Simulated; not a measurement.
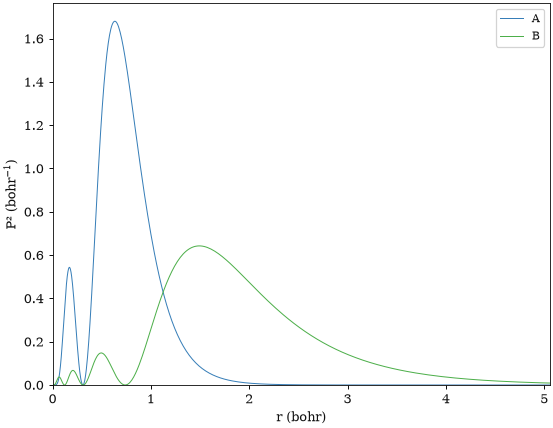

Figure 1. The radial probability densities P² (large components) of 5f7/2 and 6d5/2. A is 5f7/2; B is 6d5/2. 5f7/2: outer maximum at 0.634 bohr, ⟨r⟩ = 0.741 bohr, 1 node, eigenvalue −59.6 eV; 6d5/2: outer maximum at 1.49 bohr, ⟨r⟩ = 1.95 bohr, 3 nodes, eigenvalue −5.42 eV.

**Rg: atomic calculation**

- system: a free Rg atom in the configuration [Rn] 5f14 6d10 7s1.
- method: Dirac Kohn-Sham, PBE, spin-unpolarised, spherical densities, point nucleus (the in-house radial solver)

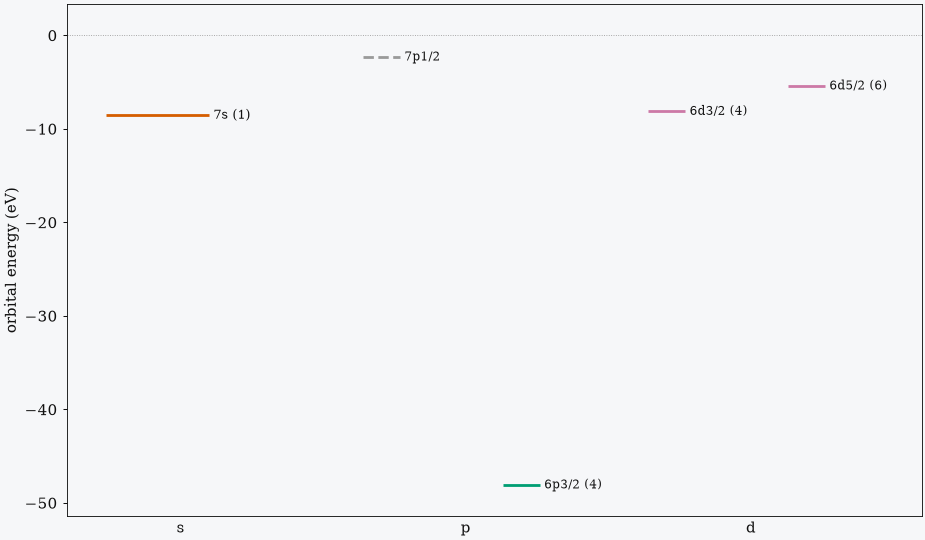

Figure 2. The outer levels are drawn by angular momentum (occupations in brackets, the lower j at the left of each column, empty levels dashed). The highest occupied level is 6d5/2 at −5.42 eV. From the top down the occupied levels run 6d5/2 (−5.42 eV), 6d3/2 (−8.13 eV), 7s (−8.55 eV), 6p3/2 (−48.1 eV). The lowest empty level drawn is 7p1/2 at −2.36 eV. Spin-orbit splittings: 6d 2.72 eV. The open 7s shell lies under a filled one.

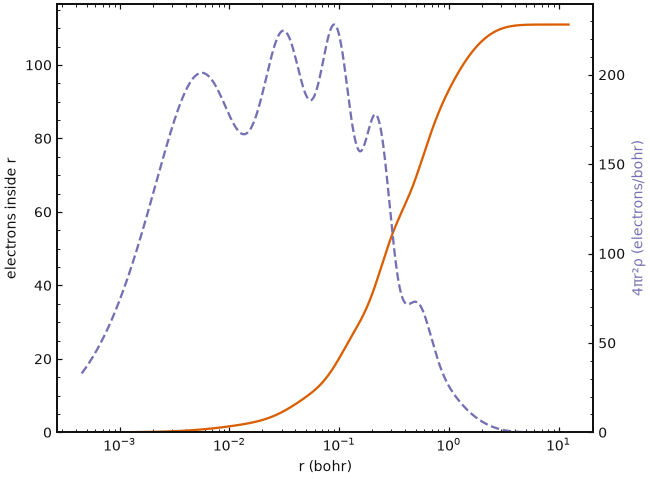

Figure 3. The number of electrons inside radius r (solid) and the radial density 4πr²ρ (dashed). The count levels off at 111 electrons. Half of them lie within 0.320 bohr, 90 % within 1.34 bohr and 99 % within 3.03 bohr. The radial density has minima at 0.0135, 0.0548, 0.156 and 0.421 bohr, where the count stands at 2.2, 10.6, 30.4 and 63.6; these part the shells that the density resolves.

Input and output of the run follow.

Input:
```
Z 111
configuration [Rn] 5f14 6d10 7s1 7p0 6f0 7d0
relativity Dirac
functional pbe,pbe
spin unpolarised
j_filling energy
nucleus point
c 137.035999084
```

Energies in input and log are in hartree, lengths in bohr.

The program's output:
```
1s1/2   1   2.0000       -6914.82181238
2s1/2   1   2.0000       -1398.79432135
2p1/2   1   2.0000       -1353.93917881
2p3/2   1   4.0000        -973.35289654
3s1/2   1   2.0000        -373.19343940
3p1/2   1   2.0000        -353.42933672
3p3/2   1   4.0000        -261.55914110
3d3/2   1   4.0000        -233.89921910
3d5/2   1   6.0000        -218.12711689
4s1/2   1   2.0000        -105.73913370
4p1/2   1   2.0000         -96.50291778
4p3/2   1   4.0000         -70.43790607
4d3/2   1   4.0000         -57.03232692
4d5/2   1   6.0000         -52.81116074
4f5/2   1   6.0000         -35.20719757
4f7/2   1   8.0000         -33.97078645
5s1/2   1   2.0000         -26.95203860
5p1/2   1   2.0000         -22.93759813
5p3/2   1   4.0000         -15.54702450
5d3/2   1   4.0000          -9.97368534
5d5/2   1   6.0000          -8.92940466
5f5/2   1   6.0000          -2.40226151
5f7/2   1   8.0000          -2.18855188
6s1/2   1   2.0000          -4.64020056
6p1/2   1   2.0000          -3.24442551
6p3/2   1   4.0000          -1.76718682
6d3/2   1   4.0000          -0.29894495
6d5/2   1   6.0000          -0.19907478
7s1/2   1   1.0000          -0.31433885
7p1/2   1   0.0000          -0.08690277
7p3/2   1   0.0000          -0.02105374
6f5/2   1   0.0000           0.00026814
6f7/2   1   0.0000           0.00026814
7d3/2   1   0.0000           0.00018080
7d5/2   1   0.0000           0.00018080
Etot -46346.53894252057
Ekin 67042.92026073858
Encl -129256.86571324477
Eh 16560.672234508515
Exc -693.2657245228982
err 1.5825517306597222e-09
it 15
```

Orbitals:

```tsv
orbital	occupation	energy (eV)	⟨r⟩ (bohr)	outer maximum (bohr)
1s	2	−188161.9	0.009897	0.00533
2s	2	−38063.1	0.04070	0.0350
2p1/2	2	−36842.6	0.03180	0.0231
2p3/2	4	−26486.3	0.04509	0.0350
3s	2	−10155.1	0.1080	0.101
3p1/2	2	−9617.3	0.1002	0.0921
3p3/2	4	−7117.4	0.1239	0.115
3d3/2	4	−6364.7	0.1056	0.0871
3d5/2	6	−5935.5	0.1121	0.0928
4s	2	−2877.3	0.2320	0.224
4p1/2	2	−2626.0	0.2282	0.219
4p3/2	4	−1916.7	0.2716	0.261
4d3/2	4	−1551.9	0.2631	0.247
4d5/2	6	−1437.1	0.2746	0.258
4f5/2	6	−958.037	0.2540	0.211
4f7/2	8	−924.392	0.2594	0.216
5s	2	−733.402	0.4604	0.447
5p1/2	2	−624.164	0.4696	0.452
5p3/2	4	−423.056	0.5553	0.532
5d3/2	4	−271.398	0.5889	0.551
5d5/2	6	−242.981	0.6148	0.574
6s	2	−126.266	0.9499	0.890
6p1/2	2	−88.285	1.022	0.940
5f5/2	6	−65.369	0.7236	0.621
5f7/2	8	−59.554	0.7414	0.634
6p3/2	4	−48.088	1.267	1.14
7s	1	−8.554	2.558	2.15
6d3/2	4	−8.135	1.762	1.40
6d5/2	6	−5.417	1.946	1.49
7p1/2	0	−2.365	3.556	2.69
```

Slater integrals of the outer shells (hartree):

| integral | value |
| --- | --- |
| F0(6d5/2,6d5/2) | 0.4686 |
| F2(6d5/2,6d5/2) | 0.2414 |
| F4(6d5/2,6d5/2) | 0.1590 |
| F0(6d5/2,6d3/2) | 0.4904 |
| F2(6d5/2,6d3/2) | 0.2529 |
| F4(6d5/2,6d3/2) | 0.1668 |
| G0(6d5/2,6d3/2) | 0.4839 |
| G2(6d5/2,6d3/2) | 0.2513 |
| G4(6d5/2,6d3/2) | 0.1662 |
| F0(6d5/2,7s1/2) | 0.3935 |
| G2(6d5/2,7s1/2) | 0.1513 |
| F0(6d5/2,6p3/2) | 0.5524 |
| F2(6d5/2,6p3/2) | 0.2635 |
| G1(6d5/2,6p3/2) | 0.2975 |

Summary:

| quantity | value |
| --- | --- |
| outcome | converged |
| total energy | −46346.5389 hartree |
| kinetic energy | 67042.9203 hartree |
| electron–nucleus energy | −129256.8657 hartree |
| Hartree energy | 16560.6722 hartree |
| exchange–correlation energy | −693.265725 hartree |
| radius at density 0.001 e/bohr³ | 4.37 bohr |
| SCF iterations | 15 |
| hardware | 1 CPU thread, shared host |

The run behind this took 0.28 s of wall time on one thread (processor not recorded).
